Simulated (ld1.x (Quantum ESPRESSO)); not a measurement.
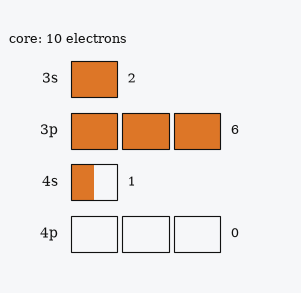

The valence shells of the reference configuration: a box for each of the 2l + 1 orbitals, shaded by the share of the shell that is filled, with the electron count at the right.

**Run report: K, pseudopotential generation (part 1 of 2)**

- system: potassium (K, Z = 19), core [Ne], reference valence 3s2 3p6 4s1 4p0, valence charge 9.
- method: RRKJ potential, PBE, scalar-relativistic, made with ld1.x (Quantum ESPRESSO) 7.5

### The input
```
 &input
   title='K', zed=19., rel=1, dft='PBE', iswitch=3,
   config='[Ar] 3d-2 4s1 4p0',
   nld=3, rlderiv=2.30, eminld=-5.0, emaxld=5.0, deld=0.02
 /
 &inputp
   pseudotype=2, tm=.false., rho0=0.001, lloc=-1, rcloc=1.95,
   nlcc=.false.,
   file_pseudopw='K.UPF', file_wfcaegen='ae.wfc', file_wfcncgen='nc.wfc', file_beta='beta', file_chi='chi'
 /
3
3S  1  0   2.00   0.00  2.10  2.10  0.0
3P  2  1   6.00   0.00  2.05  2.05  0.0
3D  3  2  -2.00   0.10  2.00  2.00  0.0
 &test
   configts(1)='3s2 3p6 4s1 4p0'
 /
```

### Input of the test run
```
 &input
   title='K', zed=19., rel=1, dft='PBE', iswitch=2,
   config='[Ar] 3d-2 4s1 4p0'
 /
 &test
   file_pseudo='K.UPF', nconf=6,
   configts(1)='3s2 3p6 4s1 4p0',
   configts(2)='3s2 3p6 4s0 4p0',
   configts(3)='3s2 3p6 4s0.5 4p0',
   configts(4)='3s2 3p6 4s0 4p1',
   configts(5)='3s2 3p5 4s1 4p0',
   configts(6)='3s1 3p6 4s1 4p0'
 /
```

Hardware: 1 CPU thread, shared host.

Launched with:
```bash
ld1.x < K.in > K.out
```

### The program's output
```
     Program LD1 v.7.5
     --------------------------- All-electron run ----------------------------

     K
     scalar relativistic calculation

     atomic number is 19.00
     dft =PBE   lsd =0 sic =0 latt =0  beta=0.20 tr2=1.0E-14
     Exchange-correlation= PBE
                           (   1   4   3   4   0   0   0)
     mesh =1165 r(mesh) = 100.03909 a.u. xmin = -7.00 dx = 0.01250
     1 Ry =  13.60569312 eV, c = 137.03599908

     n l     nl                  e(Ry)          e(Ha)          e(eV)
     1 0     1S 1( 2.00)      -258.8808      -129.4404     -3522.2524
     2 0     2S 1( 2.00)       -25.9748       -12.9874      -353.4056
     2 1     2P 1( 6.00)       -20.5884       -10.2942      -280.1191
     3 0     3S 1( 2.00)        -2.5976        -1.2988       -35.3428
     3 1     3P 1( 6.00)        -1.3828        -0.6914       -18.8133
     4 0     4S 1( 1.00)        -0.1704        -0.0852        -2.3190
     4 1     4P 1( 0.00)        -0.0591        -0.0296        -0.8045

     final scf error:  5.6E-15 reached in  24 iterations

     Etot =   -1204.175386 Ry,    -602.087693 Ha,  -16383.640768 eV

     Ekin =    1211.394882 Ry,     605.697441 Ha,   16481.867017 eV
     Encl =   -2865.721864 Ry,   -1432.860932 Ha,  -38990.132255 eV
     Eh   =     516.863059 Ry,     258.431529 Ha,    7032.280166 eV
     Exc  =     -66.711463 Ry,     -33.355732 Ha,    -907.655696 eV

     normalization and overlap integrals

     s(1S/1S) =  1.000000  <r> =   0.0811  <r2> =    0.0088  r(max) =   0.0533
     s(2S/2S) =  1.000000  <r> =   0.3876  <r2> =    0.1781  r(max) =   0.3184
     s(2P/2P) =  1.000000  <r> =   0.3506  <r2> =    0.1524  r(max) =   0.2640
     s(3S/3S) =  1.000000  <r> =   1.2687  <r2> =    1.8646  r(max) =   1.0839
     s(3P/3P) =  1.000000  <r> =   1.4349  <r2> =    2.4503  r(max) =   1.1538
     s(4S/4S) =  1.000000  <r> =   5.0068  <r2> =   29.0044  r(max) =   4.1810
     s(4P/4P) =  1.000000  <r> =   7.1301  <r2> =   59.2675  r(max) =   5.7148

     ------------------------ End of All-electron run ------------------------

     --------------------- Generating NC pseudopotential ---------------------

      Generating local potential from pseudized AE potential:
      Matching radius rcloc =   1.9500

      Local pseudo, rcloc= 1.926 Estimated cut-off energy=     6.70 Ry

      Wfc   3S  rcut= 2.076  Estimated cut-off energy=       12.45 Ry
      Using 4 Bessel functions for this wfc, rho(0) = 0.001
      This function has    0 nodes for 0 < r <    2.076

      Wfc   3P  rcut= 2.025  Estimated cut-off energy=       44.05 Ry
      This function has    0 nodes for 0 < r <    2.025

      Wfc   3D  rcut= 2.025  Estimated cut-off energy=       55.92 Ry
      This function has    0 nodes for 0 < r <    2.025

       Warning: n=2, l=0 expected 1 nodes, found 2
       Setting wfc to zero for this iteration
       (This warning will only be printed once per wavefunction)

     ------------------- End of pseudopotential generation -------------------

     --------------------------- All-electron run ----------------------------

     K
     scalar relativistic calculation

     atomic number is 19.00
     dft =PBE   lsd =0 sic =0 latt =0  beta=0.20 tr2=1.0E-14
     Exchange-correlation= PBE
                           (   1   4   3   4   0   0   0)
     mesh =1165 r(mesh) = 100.03909 a.u. xmin = -7.00 dx = 0.01250
     1 Ry =  13.60569312 eV, c = 137.03599908

     n l     nl                  e(Ry)          e(Ha)          e(eV)
     1 0     1S 1( 2.00)      -258.8808      -129.4404     -3522.2524
     2 0     2S 1( 2.00)       -25.9748       -12.9874      -353.4056
     2 1     2P 1( 6.00)       -20.5884       -10.2942      -280.1191
     3 0     3S 1( 2.00)        -2.5976        -1.2988       -35.3428
     3 1     3P 1( 6.00)        -1.3828        -0.6914       -18.8133
     4 0     4S 1( 1.00)        -0.1704        -0.0852        -2.3190
     4 1     4P 1( 0.00)        -0.0591        -0.0296        -0.8045

     final scf error:  5.6E-15 reached in  24 iterations

     Etot =   -1204.175386 Ry,    -602.087693 Ha,  -16383.640768 eV

     Ekin =    1211.394882 Ry,     605.697441 Ha,   16481.867017 eV
     Encl =   -2865.721864 Ry,   -1432.860932 Ha,  -38990.132255 eV
     Eh   =     516.863059 Ry,     258.431529 Ha,    7032.280166 eV
     Exc  =     -66.711463 Ry,     -33.355732 Ha,    -907.655696 eV

     normalization and overlap integrals

     s(1S/1S) =  1.000000  <r> =   0.0811  <r2> =    0.0088  r(max) =   0.0533
     s(2S/2S) =  1.000000  <r> =   0.3876  <r2> =    0.1781  r(max) =   0.3184
     s(2P/2P) =  1.000000  <r> =   0.3506  <r2> =    0.1524  r(max) =   0.2640
     s(3S/3S) =  1.000000  <r> =   1.2687  <r2> =    1.8646  r(max) =   1.0839
     s(3P/3P) =  1.000000  <r> =   1.4349  <r2> =    2.4503  r(max) =   1.1538
     s(4S/4S) =  1.000000  <r> =   5.0068  <r2> =   29.0044  r(max) =   4.1810
     s(4P/4P) =  1.000000  <r> =   7.1301  <r2> =   59.2675  r(max) =   5.7148

     ------------------------ End of All-electron run ------------------------

     Computing logarithmic derivative in   2.30904
     Message from routine compute phi:
     negative determinant

      ld=  -0.070827 f2ae  0.063891 faenor  0.475045
     Message from routine run_pseudo:
     Warning: convergence not achieved
     Computing logarithmic derivative in   2.30904
     Computing the partial wave expansion
     R is outside the sphere for l=    0 j= 0.00
     R is outside the sphere for l=    1 j= 0.00
     R is outside the sphere for l=    2 j= 0.00

     ---------------------- Testing the pseudopotential ----------------------

     K
     scalar relativistic calculation

     atomic number is 19.00   valence charge is  9.00
     dft =PBE   lsd =0 sic =0 latt =0  beta=0.20 tr2=1.0E-14
     mesh =1165 r(mesh) = 100.03909 xmin = -7.00 dx = 0.01250

     n l     nl             e AE (Ry)        e PS (Ry)    De AE-PS (Ry)
     1 0     3S   1( 2.00)       -2.59765       -2.59765       -0.00000
     2 1     3P   1( 6.00)       -1.38276       -1.38276        0.00000
     2 0     4S   1( 1.00)       -0.17044       -0.17044        0.00000
     3 1     4P   1( 0.00)       -0.05913       -0.05910       -0.00003

     eps = 7.1E-13  iter =201

     Etot =   -1204.175386 Ry,    -602.087693 Ha,  -16383.640768 eV
     Etotps =   -52.386419 Ry,     -26.193210 Ha,    -712.753544 eV

     Ekin =      20.104991 Ry,      10.052496 Ha,     273.542341 eV
     Encl =    -102.313339 Ry,     -51.156670 Ha,   -1392.043898 eV
     Ehrt =      41.161668 Ry,      20.580834 Ha,     560.033023 eV
     Ecxc =      -8.238284 Ry,      -4.119142 Ha,    -112.087569 eV
     Epseu=      -3.101455 Ry,      -1.550727 Ha,     -42.197441 eV

     ---------------------- End of pseudopotential test ----------------------
```

### Output of the test run (extracts)
```
     ---------------------- Testing the pseudopotential ----------------------

     K
     scalar relativistic calculation

     atomic number is 19.00   valence charge is  9.00
     dft =PBE   lsd =0 sic =0 latt =0  beta=0.20 tr2=1.0E-14
     mesh =1165 r(mesh) = 100.03909 xmin = -7.00 dx = 0.01250

     n l     nl             e AE (Ry)        e PS (Ry)    De AE-PS (Ry)
     1 0     3S   1( 2.00)       -2.59765       -2.59765       -0.00000
     2 1     3P   1( 6.00)       -1.38276       -1.38276        0.00000
     2 0     4S   1( 1.00)       -0.17044       -0.17044        0.00000
     3 1     4P   1( 0.00)       -0.05913       -0.05910       -0.00003

     eps = 2.9E-12  iter =201

     Etot =   -1204.175386 Ry,    -602.087693 Ha,  -16383.640768 eV
     Etotps =   -52.386419 Ry,     -26.193210 Ha,    -712.753544 eV

     Ekin =      20.104991 Ry,      10.052496 Ha,     273.542341 eV
     Encl =    -102.313339 Ry,     -51.156670 Ha,   -1392.043898 eV
     Ehrt =      41.161668 Ry,      20.580834 Ha,     560.033023 eV
     Ecxc =      -8.238284 Ry,      -4.119142 Ha,    -112.087569 eV
     Epseu=      -3.101455 Ry,      -1.550727 Ha,     -42.197441 eV

     ---------------------- End of pseudopotential test ----------------------

     ---------------------- Testing the pseudopotential ----------------------

     K
     scalar relativistic calculation

     atomic number is 19.00   valence charge is  9.00
     dft =PBE   lsd =0 sic =0 latt =0  beta=0.20 tr2=1.0E-14
     mesh =1165 r(mesh) = 100.03909 xmin = -7.00 dx = 0.01250

     n l     nl             e AE (Ry)        e PS (Ry)    De AE-PS (Ry)
     1 0     3S   1( 2.00)       -3.04669       -2.59765       -0.44904  !
     2 1     3P   1( 6.00)       -1.82895       -1.38276       -0.44619  !
     2 0     4S   1( 0.00)       -0.45678       -0.45678        0.00000
     3 1     4P   1( 0.00)       -0.27572       -0.08272       -0.19301  !

     eps = 3.1E-12  iter =201

     Etot =   -1203.858303 Ry,    -601.929152 Ha,  -16379.326636 eV
     Etotps =   -52.215978 Ry,     -26.107989 Ha,    -710.434577 eV
     dEtot_ae =       0.317083 Ry
     dEtot_ps =       0.170441 Ry,   Delta E=       0.146642 Ry

     Ekin =      20.275432 Ry,      10.137716 Ha,     275.861308 eV
     Encl =    -102.313339 Ry,     -51.156670 Ha,   -1392.043898 eV
     Ehrt =      41.161668 Ry,      20.580834 Ha,     560.033023 eV
     Ecxc =      -8.238284 Ry,      -4.119142 Ha,    -112.087569 eV
     Epseu=      -3.101455 Ry,      -1.550727 Ha,     -42.197441 eV

     ---------------------- End of pseudopotential test ----------------------

     ---------------------- Testing the pseudopotential ----------------------

     K
     scalar relativistic calculation

     atomic number is 19.00   valence charge is  9.00
     dft =PBE   lsd =0 sic =0 latt =0  beta=0.20 tr2=1.0E-14
     mesh =1165 r(mesh) = 100.03909 xmin = -7.00 dx = 0.01250

     n l     nl             e AE (Ry)        e PS (Ry)    De AE-PS (Ry)
     1 0     3S   1( 2.00)       -2.80496       -2.59765       -0.20732  !
     2 1     3P   1( 6.00)       -1.58916       -1.38276       -0.20641  !
     2 0     4S   1( 0.50)       -0.31483       -0.31483        0.00000
     3 1     4P   1( 0.00)       -0.17550       -0.05910       -0.11640  !

     eps = 1.1E-12  iter =201

     Etot =   -1204.054743 Ry,    -602.027371 Ha,  -16381.999332 eV
     Etotps =   -52.373395 Ry,     -26.186697 Ha,    -712.576335 eV
     dEtot_ae =       0.120643 Ry
     dEtot_ps =       0.013025 Ry,   Delta E=       0.107619 Ry

     Ekin =      20.118016 Ry,      10.059008 Ha,     273.719550 eV
     Encl =    -102.313339 Ry,     -51.156670 Ha,   -1392.043898 eV
     Ehrt =      41.161668 Ry,      20.580834 Ha,     560.033023 eV
     Ecxc =      -8.238284 Ry,      -4.119142 Ha,    -112.087569 eV
     Epseu=      -3.101455 Ry,      -1.550727 Ha,     -42.197441 eV

     ---------------------- End of pseudopotential test ----------------------

     ---------------------- Testing the pseudopotential ----------------------

     K
     scalar relativistic calculation

     atomic number is 19.00   valence charge is  9.00
     dft =PBE   lsd =0 sic =0 latt =0  beta=0.20 tr2=1.0E-14
     mesh =1165 r(mesh) = 100.03909 xmin = -7.00 dx = 0.01250

     n l     nl             e AE (Ry)        e PS (Ry)    De AE-PS (Ry)
     1 0     3S   1( 2.00)       -2.70644       -1.74478       -0.96166  !
     2 1     3P   1( 6.00)       -1.48995       -0.00429       -1.48566  !
     2 0     4S   1( 0.00)       -0.21941       -0.21941        0.00000
     3 1     4P   1( 1.00)       -0.10196       -0.00000       -0.10196  !

     eps = 2.5E-15  iter =117

     Etot =   -1204.061261 Ry,    -602.030630 Ha,  -16382.088016 eV
     Etotps =    -3.515283 Ry,      -1.757641 Ha,     -47.827856 eV
     dEtot_ae =       0.114125 Ry
     dEtot_ps =      48.871137 Ry,   Delta E=     -48.757012 Ry

     Ekin =      -3.515283 Ry,      -1.757641 Ha,     -47.827856 eV
     Encl =       0.000000 Ry,       0.000000 Ha,       0.000000 eV
     Ehrt =       0.000000 Ry,       0.000000 Ha,       0.000000 eV
     Ecxc =       0.000000 Ry,       0.000000 Ha,       0.000000 eV

     ---------------------- End of pseudopotential test ----------------------

     ---------------------- Testing the pseudopotential ----------------------

     K
     scalar relativistic calculation

     atomic number is 19.00   valence charge is  9.00
     dft =PBE   lsd =0 sic =0 latt =0  beta=0.20 tr2=1.0E-14
     mesh =1165 r(mesh) = 100.03909 xmin = -7.00 dx = 0.01250

     n l     nl             e AE (Ry)        e PS (Ry)    De AE-PS (Ry)
     1 0     3S   1( 2.00)       -3.56091       -3.67704        0.11613  !
     2 1     3P   1( 5.00)       -2.30865       -2.42714        0.11850  !
     2 0     4S   1( 1.00)       -0.63218       -0.63218        0.00000
     3 1     4P   1( 0.00)       -0.42433       -0.45612        0.03179  !

     eps = 1.0E-11  iter =201

     Etot =   -1202.343089 Ry,    -601.171544 Ha,  -16358.711095 eV
     Etotps =   -50.951902 Ry,     -25.475951 Ha,    -693.235946 eV
     dEtot_ae =       1.832297 Ry
     dEtot_ps =       1.434517 Ry,   Delta E=       0.397780 Ry

     Ekin =      18.359812 Ry,       9.179906 Ha,     249.797972 eV
     Encl =     -92.143160 Ry,     -46.071580 Ha,   -1253.671560 eV
     Ehrt =      32.970019 Ry,      16.485009 Ha,     448.579954 eV
     Ecxc =      -7.259642 Ry,      -3.629821 Ha,     -98.772466 eV
     Epseu=      -2.878931 Ry,      -1.439465 Ha,     -39.169847 eV

     ---------------------- End of pseudopotential test ----------------------

     ---------------------- Testing the pseudopotential ----------------------

     K
     scalar relativistic calculation

     atomic number is 19.00   valence charge is  9.00
     dft =PBE   lsd =0 sic =0 latt =0  beta=0.20 tr2=1.0E-14
     mesh =1165 r(mesh) = 100.03909 xmin = -7.00 dx = 0.01250

     n l     nl             e AE (Ry)        e PS (Ry)    De AE-PS (Ry)
     1 0     3S   1( 1.00)       -3.60095       -3.70933        0.10839  !
     2 1     3P   1( 6.00)       -2.34480       -2.45872        0.11392  !
     2 0     4S   1( 1.00)       -0.63555       -0.63555        0.00000
     3 1     4P   1( 0.00)       -0.42586       -0.46058        0.03472  !

     eps = 1.4E-10  iter =201

     Etot =   -1201.088869 Ry,    -600.544435 Ha,  -16341.646569 eV
     Etotps =   -49.704997 Ry,     -24.852499 Ha,    -676.270939 eV
     dEtot_ae =       3.086517 Ry
     dEtot_ps =       2.681422 Ry,   Delta E=       0.405095 Ry

     Ekin =      19.667585 Ry,       9.833793 Ha,     267.591128 eV
     Encl =     -91.786954 Ry,     -45.893477 Ha,   -1248.825128 eV
     Ehrt =      32.728428 Ry,      16.364214 Ha,     445.292947 eV
     Ecxc =      -7.183931 Ry,      -3.591966 Ha,     -97.742365 eV
     Epseu=      -3.130125 Ry,      -1.565063 Ha,     -42.587521 eV

     ---------------------- End of pseudopotential test ----------------------
```

(Continued in part 2.) Outcome of the run: generated, with a ghost state; ld1.x warns of wrong node counts.

Timing: the calculation behind this took 5.5 s of wall time on one thread (processor not recorded).
